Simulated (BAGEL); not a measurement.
**C2H7NO (SMILES COCN): HF/STO-3G (density fitting with qzvpp-jkfit)**

Aim: the energy change on altering one bond length of C2H7NO at HF/STO-3G (density fitting with qzvpp-jkfit), from 2 runs. 

The results are computed with BAGEL 1.2.2.

2 further runs of the same task are left out: 1 that didn't finish, 1 set aside as unsound or not needed.

**1. The system as given**

The species is C2H7NO (11 atoms), meant as a singlet with charge 0. As SMILES, `COCN`. The shape is that of a PBE0-D4/def2-TZVP optimisation. This is a higher conformer, about 22 kJ/mol above the lowest found by a separate search.

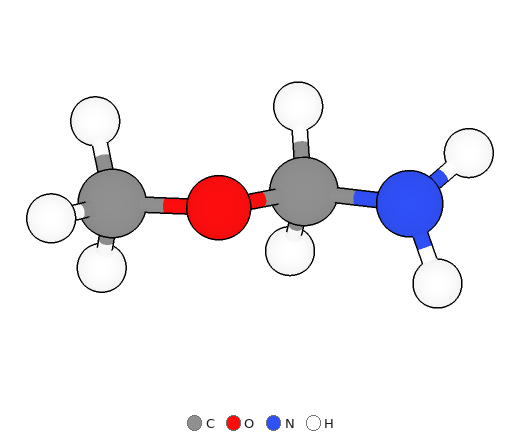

The structure, seen from a chosen angle (carbon grey, oxygen red, nitrogen blue, hydrogen white).

**2. A single-point energy at HF/STO-3G (density fitting with qzvpp-jkfit)**

job.json reads:

```json
{ "bagel" : [

{
  "title" : "molecule",
  "basis" : "sto-3g",
  "df_basis" : "qzvpp-jkfit",
  "angstrom" : true,
  "geometry" : [
    { "atom" : "C", "xyz" : [   -0.958000,    1.409200,   -0.033200 ] },
    { "atom" : "O", "xyz" : [   -0.853300,    0.028700,    0.163500 ] },
    { "atom" : "C", "xyz" : [    0.475900,   -0.416600,    0.053800 ] },
    { "atom" : "N", "xyz" : [    0.495100,   -1.836200,    0.181600 ] },
    { "atom" : "H", "xyz" : [   -2.012300,    1.673800,    0.046700 ] },
    { "atom" : "H", "xyz" : [   -0.394100,    1.974000,    0.724000 ] },
    { "atom" : "H", "xyz" : [   -0.591100,    1.710300,   -1.025900 ] },
    { "atom" : "H", "xyz" : [    0.882800,   -0.047200,   -0.905900 ] },
    { "atom" : "H", "xyz" : [    1.085000,    0.020900,    0.859400 ] },
    { "atom" : "H", "xyz" : [    1.325200,   -2.174200,    0.641300 ] },
    { "atom" : "H", "xyz" : [    0.370200,   -2.315800,   -0.697200 ] }
  ]
},
{ "title" : "hf" },
{ "title" : "print", "file" : "orbitals.molden", "orbitals" : true }

]}
```

On the command line:

```console
$ BAGEL_NUM_THREADS=1 BAGEL job.json > job.out
```

Output:

```text
* using 1 threads per process

  ===============================================================
  ===============================================================

  *** Geometry ***

  { "atom" : "C", "xyz" : [     -1.810358,      2.663002,     -0.062739 ] },
  { "atom" : "O", "xyz" : [     -1.612503,      0.054235,      0.308970 ] },
  { "atom" : "C", "xyz" : [      0.899321,     -0.787260,      0.101667 ] },
  { "atom" : "N", "xyz" : [      0.935603,     -3.469915,      0.343174 ] },
  { "atom" : "H", "xyz" : [     -3.802696,      3.163024,      0.088250 ] },
  { "atom" : "H", "xyz" : [     -0.744741,      3.730319,      1.368162 ] },
  { "atom" : "H", "xyz" : [     -1.117017,      3.231999,     -1.938670 ] },
  { "atom" : "H", "xyz" : [      1.668250,     -0.089195,     -1.711903 ] },
  { "atom" : "H", "xyz" : [      2.050353,      0.039495,      1.624031 ] },
  { "atom" : "H", "xyz" : [      2.504265,     -4.108643,      1.211881 ] },
  { "atom" : "H", "xyz" : [      0.699577,     -4.376228,     -1.317517 ] },

  Number of auxiliary basis functions:      430

  Since a DF basis is specified, we compute 2- and 3-index integrals:
    o Being stored without compression. Storage requirement is 0.003 GB

  Number of basis functions:       27
  Number of electrons      :       34

    * METHOD: MOLECULE                             0.20

  *** RHF ***

  === Nuclear Repulsion ===
   135.0514478591

      * DIIS with orbital gradients will be used.

  === RHF iteration (sto-3g) ===
      0       -206.36538585          0.01815519           0.01
      1       -206.43369194          0.00482874           0.01
      2       -206.43886116          0.00095175           0.01
      3       -206.43925116          0.00009744           0.01
      4       -206.43925676          0.00002559           0.01
      5       -206.43925715          0.00000365           0.01
      6       -206.43925716          0.00000115           0.01
      7       -206.43925716          0.00000016           0.01
      8       -206.43925716          0.00000004           0.01
      9       -206.43925716          0.00000001           0.01
     10       -206.43925716          0.00000000           0.01
    * SCF iteration converged.

    * Permanent dipole moment:
           (   -0.833941,    -0.291584,     0.389216) a.u.

    * METHOD: HF                                   0.23

    * METHOD: PRINT                                0.00

  ===============================================================
```

Wall time 0.65 s (1 thread of Intel Xeon 6975P-C (Granite Rapids), shared host); peak memory 0.082 GiB.

**3. The distorted shape**

input.json reads:

```json
{ "bagel" : [

{
  "title" : "molecule",
  "basis" : "sto-3g",
  "df_basis" : "qzvpp-jkfit",
  "angstrom" : true,
  "geometry" : [
    { "atom" : "C", "xyz" : [   -1.041763,    2.513637,   -0.190565 ] },
    { "atom" : "O", "xyz" : [   -0.853300,    0.028700,    0.163500 ] },
    { "atom" : "C", "xyz" : [    0.475900,   -0.416600,    0.053800 ] },
    { "atom" : "N", "xyz" : [    0.495100,   -1.836200,    0.181600 ] },
    { "atom" : "H", "xyz" : [   -2.096063,    2.778237,   -0.110665 ] },
    { "atom" : "H", "xyz" : [   -0.477863,    3.078437,    0.566635 ] },
    { "atom" : "H", "xyz" : [   -0.674863,    2.814737,   -1.183265 ] },
    { "atom" : "H", "xyz" : [    0.882800,   -0.047200,   -0.905900 ] },
    { "atom" : "H", "xyz" : [    1.085000,    0.020900,    0.859400 ] },
    { "atom" : "H", "xyz" : [    1.325200,   -2.174200,    0.641300 ] },
    { "atom" : "H", "xyz" : [    0.370200,   -2.315800,   -0.697200 ] }
  ]
},
{ "title" : "hf" },
{ "title" : "print", "file" : "orbitals.molden", "orbitals" : true }

]}
```

On the command line:

```console
$ BAGEL_NUM_THREADS=1 BAGEL input.json > input.out
```

Output:

```text
* using 1 threads per process

  ===============================================================
  ===============================================================

  *** Geometry ***

  { "atom" : "C", "xyz" : [     -1.968647,      4.750086,     -0.360116 ] },
  { "atom" : "O", "xyz" : [     -1.612503,      0.054235,      0.308970 ] },
  { "atom" : "C", "xyz" : [      0.899321,     -0.787260,      0.101667 ] },
  { "atom" : "N", "xyz" : [      0.935603,     -3.469915,      0.343174 ] },
  { "atom" : "H", "xyz" : [     -3.960985,      5.250107,     -0.209127 ] },
  { "atom" : "H", "xyz" : [     -0.903030,      5.817403,      1.070785 ] },
  { "atom" : "H", "xyz" : [     -1.275306,      5.319082,     -2.236047 ] },
  { "atom" : "H", "xyz" : [      1.668250,     -0.089195,     -1.711903 ] },
  { "atom" : "H", "xyz" : [      2.050353,      0.039495,      1.624031 ] },
  { "atom" : "H", "xyz" : [      2.504265,     -4.108643,      1.211881 ] },
  { "atom" : "H", "xyz" : [      0.699577,     -4.376228,     -1.317517 ] },

  Number of auxiliary basis functions:      430

  Since a DF basis is specified, we compute 2- and 3-index integrals:
    o Being stored without compression. Storage requirement is 0.003 GB

  Number of basis functions:       27
  Number of electrons      :       34

    * METHOD: MOLECULE                             0.17

  *** RHF ***

  === Nuclear Repulsion ===
   118.3191299467

      * DIIS with orbital gradients will be used.

  === RHF iteration (sto-3g) ===
      0       -205.84286176          0.03025238           0.01
      1       -205.74161434          0.03984462           0.01
      2       -206.15388120          0.00278598           0.01
      3       -206.15597732          0.00138487           0.01
      4       -206.15644519          0.00040304           0.01
      5       -206.15648689          0.00018338           0.01
      6       -206.15649758          0.00002111           0.02
      7       -206.15649788          0.00001238           0.02
      8       -206.15649802          0.00000523           0.01
      9       -206.15649805          0.00000253           0.01
     10       -206.15649805          0.00000195           0.01
     11       -206.15649806          0.00000154           0.01
     12       -206.15649806          0.00000095           0.01
     13       -206.15649807          0.00000019           0.01
     14       -206.15649807          0.00000008           0.01
     15       -206.15649807          0.00000005           0.01
     16       -206.15649807          0.00000002           0.01
     17       -206.15649807          0.00000001           0.01
     18       -206.15649807          0.00000001           0.01
    * SCF iteration converged.

    * Permanent dipole moment:
           (   -0.841811,    -0.253848,     0.388959) a.u.

    * METHOD: HF                                   0.34

    * METHOD: PRINT                                0.00

  ===============================================================
```

Run time: 0.7 s. Hardware: 1 thread of Intel Xeon 6975P-C (Granite Rapids), shared host; peak memory 0.082 GiB.

**4. Results**

At HF/STO-3G (density fitting with qzvpp-jkfit):

| quantity | value |
| --- | --- |
| first shape: total energy | -206.43926 Eh |
| first shape: dipole moment | 2.45 D |
| first shape: HOMO energy | -8.65 eV |
| first shape: LUMO energy | 15.17 eV |
| first shape: HOMO–LUMO gap | 23.82 eV |
| distorted shape: total energy | -206.15650 Eh |
| distorted shape: dipole moment | 2.44 D |
| distorted shape: HOMO energy | -5.97 eV |
| distorted shape: LUMO energy | 3.09 eV |
| distorted shape: HOMO–LUMO gap | 9.06 eV |
| energy change with the C1–O2 bond stretched from 1.398 to 2.517 Å | 7.694 eV |

One bond (distorted shape) is far stretched, which a spin-restricted single reference describes badly; a broken-symmetry solution may lie lower. With the C1–O2 bond stretched from 1.398 to 2.517 Å the energy rises by 7.69 eV (742 kJ/mol). The first shape isn't relaxed at this level, so the change isn't measured from a minimum. A restricted reference can't describe the breaking bond well at this length. The minimal basis adds a large error of its own.
